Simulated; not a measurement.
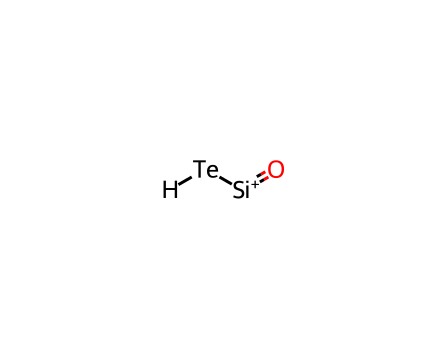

Structural formula above. Charge +1, singlet. The geometry was computed by an optimisation with PBE0-D4/def2-TZVP. No frequency run is at hand to confirm it as a minimum.

What does the molecule look like in three dimensions?

The species is HOSiTe(+). SMILES: `O=[Si+][TeH]`. All atoms lie on one plane. Coordination: 1 Si linear; 1 Te bent.

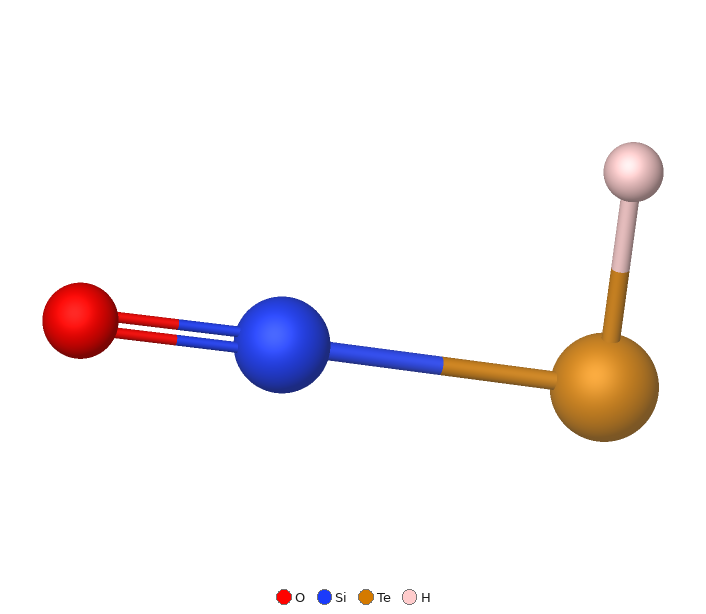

The PBE0-D4/def2-TZVP relaxation behind this (4 atoms in its input) needed 16 s of wall time on 2 threads of Arm Neoverse V1. The host was shared, and the program was a development build.
